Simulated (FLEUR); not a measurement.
**Collinear magnetic orders of 1 ML Cr on Rh(001), 1 substrate layers with FLEUR**

Aim: find out whether 1 ML Cr on Rh(001), 1 substrate layers carries moments, and which collinear order costs least.

Calculated with FLEUR MaX-R8.1; PBE; all-electron FLAPW film, Dirac cores, scalar-relativistic bands.

## (1) The structure

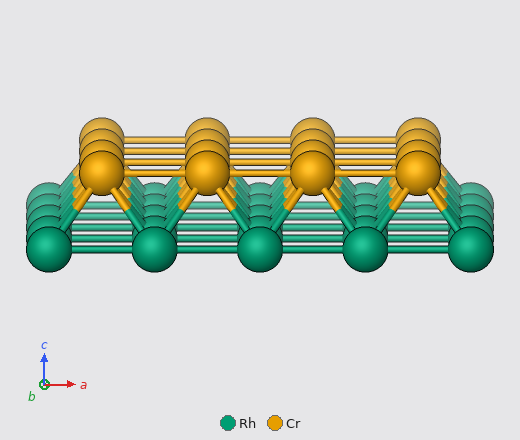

The cell as given, nearly edge on (rhodium teal, chromium orange). 4×4×1 cells are drawn. Some periodic images of atoms are drawn too.

The cell holds 2 atoms: 1 Rh and 1 Cr. Cell: a = 2.684 Å, b = 2.684 Å, c = 15.809 Å, α = 90.0°, β = 90.0°, γ = 90.0°. Pseudomorphic film on a typed substrate lattice, hard-sphere layer spacings, unrelaxed. Vacuum lies along c.

## (2) Start 1: ferro +

The parallel start is the test of whether parallel moments hold.

inpgen writes inp.xml from crystal.txt; cutoffs, mixing, functional, smearing and local orbitals are then set in the file. The k list default-1 (kpts.xml, not shown) is a Γ-centred 10×10×1 mesh; where the ranks do not divide the number of points, some are split in two of half the weight.

Contents of inp.xml:

```
<?xml version="1.0" encoding="UTF-8" standalone="no"?>
<fleurInput fleurInputVersion="0.39">
   <comment>
      CrRh
   </comment>
   <calculationSetup>
      <cutoffs Kmax="3.6" Gmax="10.8" GmaxXC="10.8" numbands="0"/>
      <scfLoop itmax="120" minDistance="0.00002" maxIterBroyd="15" imix="Anderson" alpha="0.03" precondParam="0.0" spinf="2.0" sdNocoIR="T"/>
      <coreElectrons ctail="T" frcor="F" kcrel="0" coretail_lmax="0"/>
      <xcFunctional name="pbe" relativisticCorrections="F"/>
      <magnetism jspins="2"/>
      <soc l_soc="F" theta="0.0" phi="0.0" spav="F"/>
      <expertModes spex="0" secvar="F"/>
      <geometryOptimization l_f="F" forcealpha="1.0" forcemix="BFGS" epsdisp="0.00001" epsforce="0.00001"/>
      <ldaU l_linMix="F" mixParam="0.05" spinf="1.0"/>
   </calculationSetup>
   <cell>
      <bzIntegration valenceElectrons="29.0" mode="hist" fermiSmearingEnergy="0.00110248">
         <kPointListSelection listName="default-1"/>
         <xi:include xmlns:xi="http://www.w3.org/2001/XInclude" href="kpts.xml"> </xi:include>
      </bzIntegration>
      <xi:include xmlns:xi="http://www.w3.org/2001/XInclude" href="sym.xml"> </xi:include>
      <filmLattice scale="1.0" dVac="8.92" dTilda="11.42">
         <bravaisMatrixFilm>
            <row-1>    5.0719587780120392     0.0000000000000000</row-1>
            <row-2>    0.0000000000000000     5.0719587780120392</row-2>
         </bravaisMatrixFilm>
         <vacuumEnergyParameters vacuum="1" spinUp="-.25" spinDown="-.25"/>
         <vacuumEnergyParameters vacuum="2" spinUp="-.25" spinDown="-.25"/>
      </filmLattice>
   </cell>
   <atomSpecies>
      <species name="Rhodium (Rh)" element="Rh" atomicNumber="45">
         <mtSphere radius="2.35" gridPoints="777" logIncrement="0.016"/>
         <atomicCutoffs lmax="8" lnonsphr="6"/>
         <electronConfig flipSpins="F">
            <coreConfig>(1s1/2) (2s1/2) (2p1/2) (2p3/2) (3s1/2) (3p1/2) (3p3/2) (4s1/2) (3d3/2) (3d5/2)</coreConfig>
            <valenceConfig>(4p1/2) (4p3/2) (5s1/2) (4d3/2) (4d5/2)</valenceConfig>
            <stateOccupation state="(5s1/2)" spinUp="0.500000" spinDown="0.500000"/>
            <stateOccupation state="(4d3/2)" spinUp="1.600000" spinDown="1.600000"/>
            <stateOccupation state="(4d5/2)" spinUp="2.400000" spinDown="2.400000"/>
         </electronConfig>
         <energyParameters s="5" p="5" d="4" f="4"/>
         <lo type="SCLO" l="1" n="4" eDeriv="0"/>
      </species>
      <species name="Chromium (2.500" element="Cr" atomicNumber="24">
         <mtSphere radius="2.35" gridPoints="777" logIncrement="0.016"/>
         <atomicCutoffs lmax="8" lnonsphr="6"/>
         <electronConfig flipSpins="F">
            <coreConfig>(1s1/2) (2s1/2) (2p1/2) (2p3/2)</coreConfig>
            <valenceConfig>(3s1/2) (3p1/2) (3p3/2) (4s1/2) (3d3/2) (3d5/2)</valenceConfig>
            <stateOccupation state="(4s1/2)" spinUp="0.5" spinDown="0.5"/>
            <stateOccupation state="(3d3/2)" spinUp="1.0" spinDown="1.0"/>
            <stateOccupation state="(3d5/2)" spinUp="2.75" spinDown="0.25"/>
         </electronConfig>
         <energyParameters s="4" p="4" d="3" f="4"/>
         <lo type="SCLO" l="0" n="3" eDeriv="0"/>
         <lo type="SCLO" l="1" n="3" eDeriv="0"/>
      </species>
   </atomSpecies>
   <atomGroups>
      <atomGroup species="Rhodium (Rh)">
         <filmPos label="                   1">.0000000000 .0000000000 -1.7093837303</filmPos>
         <force calculate="T" relaxXYZ="TTT"/>
      </atomGroup>
      <atomGroup species="Chromium (2.500">
         <filmPos label="                   2">1.000/2.000 1.000/2.000 1.7093837303</filmPos>
         <force calculate="T" relaxXYZ="TTT"/>
      </atomGroup>
   </atomGroups>
   <output dos="F" band="F" slice="F">
      <bandDOS minEnergy="-.5*Htr" maxEnergy="0.5*Htr" sigma="0.015" storeEVData="T"/>
      <plotting iplot="0" polar="F">
         <plot TwoD="T" vec1="  1.0  0.0  0.0" vec2="  0.0  1.0  0.0" vec3="  0.0  0.0  1.0" zero="  0.0  0.0 -0.5" file="plot"/>
      </plotting>
      <moessbauerParams electricFieldGradient="F" isomerShift="F" coreHyperfine="F" valenceHyperfine="F"/>
   </output>
</fleurInput>
```

Contents of crystal.txt:

```
CrRh
&input film=T cartesian=F /
2.68396500000  0.00000000000  0.00000000000
0.00000000000  2.68396500000  0.00000000000
0.00000000000  0.00000000000  1.00000000000
1.8897261246
1.0 1.0 1.0

2
45 0.00000000000  0.00000000000  -1.70938373032
24 0.50000000000  0.50000000000  1.70938373032 : 2.500

&kpt div1=10 div2=10 div3=1 gamma=T /
```

The run is started by

```bash
$ OMP_NUM_THREADS=1 inpgen -f crystal.txt > inpgen.log  # inp.xml is then edited as shown
$ OMP_NUM_THREADS=1 mpirun -n 4 fleur_MPI > fleur.log
```

Output:

```text
Welcome to FLEUR        (www.flapw.de)
      MaX-Release 8.1          (www.max-centre.eu)

 ========== k-point set info ==========
 Selected k-point list: default-1
 k-point list type: mesh
 0 x 0 x 0
 Number of k points: 24

 ------------Calculation Setup---------------------------
 Number of MPI-tasks      :            4
 Number of PE/node        :            4
 Number of OMP-threads    :            1
 k-points in parallel     :            4
 pe's per k-point         :            1
 No of k-point loops      :            6
 Eigenvalue solver        :       lapack
 Number of basis functions:          254
 Approximate size of matrices (H+S) per k-point:         0.002 GB
 --------------------------------------------------------
 Iteration:     1   Distance:      31.80577622 me/bohr^3
 Iteration:     2   Distance:      21.71933189 me/bohr^3
 Iteration:     3   Distance:      17.16074711 me/bohr^3
 Iteration:     4   Distance:      12.94926312 me/bohr^3
 Iteration:     5   Distance:       6.49998908 me/bohr^3
 Iteration:     6   Distance:       6.91214272 me/bohr^3
 Iteration:     7   Distance:       5.55863189 me/bohr^3
 Iteration:     8   Distance:       6.12998521 me/bohr^3
 Iteration:     9   Distance:       7.31515201 me/bohr^3
 Iteration:    10   Distance:       7.46520727 me/bohr^3
[... 31 iterations left out ...]
 Iteration:    42   Distance:       0.00088322 me/bohr^3
 Iteration:    43   Distance:       0.00041300 me/bohr^3
 Iteration:    44   Distance:       0.00035951 me/bohr^3
 Iteration:    45   Distance:       0.00035581 me/bohr^3
 Iteration:    46   Distance:       0.00019302 me/bohr^3
 Iteration:    47   Distance:       0.00011183 me/bohr^3
 Iteration:    48   Distance:       0.00004546 me/bohr^3
 Iteration:    49   Distance:       0.00003648 me/bohr^3
 Iteration:    50   Distance:       0.00002954 me/bohr^3
 Iteration:    51   Distance:       0.00001698 me/bohr^3

 ********************************************************************
 Run finished successfully
 Stop message:
   all done
 ********************************************************************

--- out.xml (last complete iteration) ---
<iteration numberForCurrentRun="   51" overallNumber="   51">
         [... left out ...]
         <bandgap value="0.0297290592" units="eV"/>
         <sumValenceSingleParticleEnergies value="-30.3044426067" units="Htr"/>
         <FermiEnergy value="-0.1468183602" units="Htr"/>
         <valenceDensity>
            <mtCharges spin="1">
               <mtCharge atomType="1" total="6.6588149" s="0.1541920" p="3.0778165" d="3.4090470" f="0.0138667"/>
               <mtCharge atomType="2" total="7.9102309" s="1.1777014" p="3.1436141" d="3.5718035" f="0.0129632"/>
            </mtCharges>
            <mtCharges spin="2">
               <mtCharge atomType="1" total="6.6766133" s="0.1665005" p="3.0666328" d="3.4313505" f="0.0098493"/>
               <mtCharge atomType="2" total="4.6649756" s="1.1342953" p="3.0720079" d="0.4466223" f="0.0091000"/>
            </mtCharges>
            <spinDependentCharge spin="1" total="16.4024275" interstitial="1.6404037" mtSpheres="14.5690458" vacuum1="0.1195292" vacuum2="0.0734488"/>
            <spinDependentCharge spin="2" total="12.5975727" interstitial="1.1893449" mtSpheres="11.3415889" vacuum1="0.0171916" vacuum2="0.0494473"/>
            <totalCharge value="29.0000002585"/>
         </valenceDensity>
         [... left out ...]
         <allElectronCharges>
            <spinDependentCharge spin="1" total="36.4024275" interstitial="1.6421154" mtSpheres="34.5673251" vacuum1="0.1195292" vacuum2="0.0734578"/>
            <spinDependentCharge spin="2" total="32.5975727" interstitial="1.1910617" mtSpheres="31.3398630" vacuum1="0.0171916" vacuum2="0.0494565"/>
            <totalCharge value="69.0000002260"/>
         </allElectronCharges>
         <magneticMomentsInMTSpheres units="muBohr">
            <globalMagMoment atomType="1" vec="0.00000   0.00000  -0.01779"/>
            <localMagMoment atomType="1" vec="0.00000   0.00000  -0.01779"/>
            <globalMagMoment atomType="2" vec="0.00000   0.00000   3.24526"/>
            <localMagMoment atomType="2" vec="0.00000   0.00000   3.24526"/>
         </magneticMomentsInMTSpheres>
         <moessbauerParams unitsHFF="kG" unitsIS="e/bohr^3" unitsEFG="Htr/bohr^2">
         </moessbauerParams>
         <totalEnergy value="    -5836.0687645299" units="Htr">
            <sumOfEigenvalues value="    -3500.2312774235">
               <coreElectrons value="-3469.9268348168"/>
               <valenceElectrons value="-30.3044426067"/>
            </sumOfEigenvalues>
            <densityCoulombPotentialIntegral value="-9306.9734327435"/>
            <densityEffectivePotentialIntegral value="-9551.5018814184"/>
            <chargeDenXCDenIntegral value="-187.7712640712"/>
            <FockExchangeEnergyValence value="0.0000000000"/>
            <FockExchangeEnergyCore value="0.0000000000"/>
            <atomTypeDependentContributions atomType="1">
               <electronNucleiInteractionDifferentMTs value="5780.3119683327"/>
               <MadelungTerm value="-11.8232140369"/>
            </atomTypeDependentContributions>
            <atomTypeDependentContributions atomType="2">
               <electronNucleiInteractionDifferentMTs value="1249.1708381793"/>
               <MadelungTerm value="-4.7753675330"/>
            </atomTypeDependentContributions>
            <tkbTimesEntropy value="0.0002293544"/>
            <freeEnergy value="-5836.0689938843"/>
            <extrapolationTo0K value="-5836.0688792071"/>
         </totalEnergy>
         <densityConvergence units="me/bohr^3">
            <chargeDensity spin="1" distance="0.0000099086"/>
            <chargeDensity spin="2" distance="0.0000110093"/>
            <overallChargeDensity distance="0.0000122651"/>
            <spinDensity distance="0.0000169805"/>
         </densityConvergence>
      </iteration>
```

The job ended after 40 s (4 MPI ranks of AMD EPYC 9R45, shared host; peak memory 0.29 GiB; 2.6 min of CPU time).

Spin moment in the muffin-tin sphere by atom:

```tsv
atom	spin moment in the muffin-tin sphere (μB)
Rh1	-0.02
Cr2	3.25
```

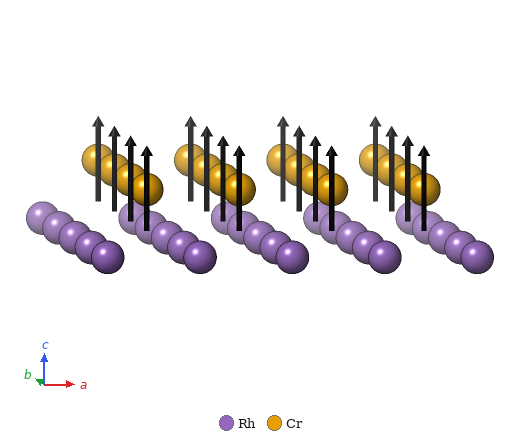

Spin moment in the muffin-tin sphere as arrows, the longest 3.25 μB. Up and down stand for the sign. Arrows give size and sign along the axis of quantisation, drawn up and down the page. 4×4×1 cells are drawn. Some periodic images of atoms are drawn too.

This step gave:

| Property | Result |
| --- | --- |
| free energy | -158807.5276 eV |
| program's band gap on this mesh (in a metal only a level spacing) | 0.02973 eV |
| magnetization | 3.805 μB |
| final state | ferromagnetic |

After 51 cycles the largest moment stands at 3.25 μB.

(Continued in part 2 of 3.)

[Logs and program files are shortened in this print: banners, set-up blocks, solver, clock and traceback lines can be left out without a mark of their own.]

[Logs are printed without paths, hosts, clocks, repeated set-up lines and the standing remarks that a program may print on its own settings, such as how far it seeks lower states.]

[Hosts, paths, dates, database ids (printed as entryN), source tags and the programs' standing remarks are cut or masked in the printed files.]

[Where a cell is said to come from a database of computed structures, the database is the Materials Project.]
